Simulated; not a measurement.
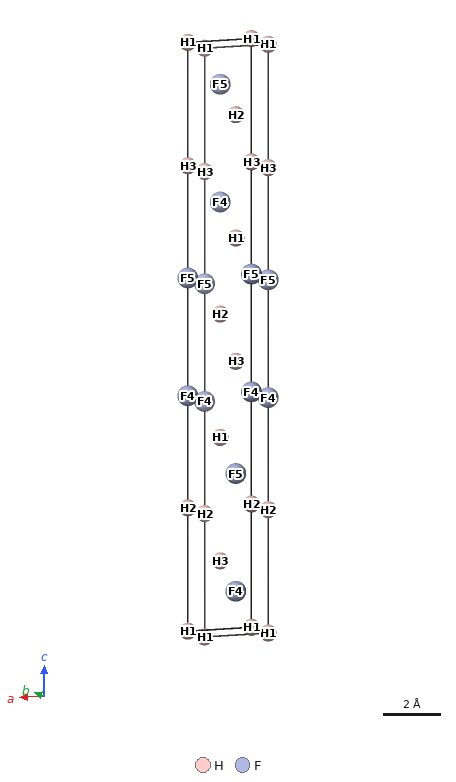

The structure (ball-and-stick view of the cell 3 times as large as that of the calculation, set on its symmetry axes, seen at an oblique angle; atoms are numbered from 1 in the order of the input).

## H3F2: single-point calculation (part 1 of 3)

The run: single-point calculation of H3F2 (R-3m, 5 atoms in the cell). Method and program: DFT PBE, scalar-relativistic, plane waves, PAW, spin-polarised.

The structure was made by swapping elements on the sites of another compound; it need not be a known phase. It belongs to a series of runs on one base structure; here: anti-tetradymite type (R-3m, No. 166). Figures and captions count atoms from 1; the log counts them from 0 in places.

### Log
```
basis.fft_grid_basis auto: the FFT boxes are laid along the combinations [[1, 0, -1], [0, 1, -1], [0, 0, 1]] of the cell's own vectors, 3.004, 3.004 and 7.174 Å long. The dense box has 24×24×48 points. Along the cell's own vectors, as sized, it would have 48×48×48, 4.00 times as many. Of the 12 symmetry operations that the crystal satisfies within crystal.symmetry.tolerance (time reversal apart; of a slab, those that keep its plane) the dense box along the cell's own vectors carries 12, and the one as laid loses 8 of those. basis.fft_grid_basis: typed keeps the cell's own vectors: state it where this run's energies or levels are differenced outside the engine with another run's, or held beside a run that keeps those vectors.
Engine: dft, aarch64-unknown-linux-gnu
Pseudopotentials: kind: paw
Pseudopotential: H, paw, valence charge 1, recommended cutoff 420 eV (normal), H.paw
Pseudopotential: F, paw, valence charge 7, recommended cutoff 420 eV (normal), F.paw
Functional definition: PBE
  parameter kappa = 0.804
  parameter beta = 0.06672455060314922
  exchange = pbe_x(kappa = kappa, mu = beta*pi^2/3)
  correlation = pbe_c(beta = beta)
Crystal: 5 atoms, lattice volume = 54.386 Å³
Basis set: ecut = 420 eV, 1019 PW (Γ), FFT grids on a1−a3, a2−a3, a3, exchange–correlation on 48×48×96 points (8 copies of the dense FFT grid, shifted against one another)
Bands: 15, of which v1, the nominal top of the filled ones, is band 9 counted from 1 (8 counted from 0)
Symmetry: 12 space group operations
Space group: R-3m (ITA 166), of the structure as read, at distance tolerance 3.8e-5 Å
Magnetic group: BNS 166.97 (UNI 1327), of the structure as read, at distance tolerance 3.8e-5 Å
k-points: 32 of 216
Non-local potential: H, projectors of the file, l = 0: 2, l = 1: 1
Non-local potential: F, projectors of the file, l = 0: 2, l = 1: 2, l = 2: 1
PAW form: soft (Blöchl's): semilocal exchange-correlation on the pseudo side does not see the compensation charge
PAW one-centre angular grid: H, 110 points (default); XC on 64 Gauss nodes
PAW one-centre angular grid: F, 110 points (default); XC on 64 Gauss nodes
Starting moments: Σ|m| = 2 μB on 2 of 5 sites
Initial wavefunctions: pseudopotential atomic-orbital guess
Functional: x = pbe(κ = 0.804, μ = 0.2195149727645171), c = pbe(β = 0.06672455060314922)
```

The PBE single point behind this (5 atoms in its input) took 21 s on one thread of Arm Neoverse V2, with a peak memory of 0.36 GiB. The command was `dft run input.yaml --threads 1 --pin off --max-ram 2560MiB --backend cpu --events-out ev --progress --plain --runs-dir out`. The host was shared with other jobs. The program was a development build.
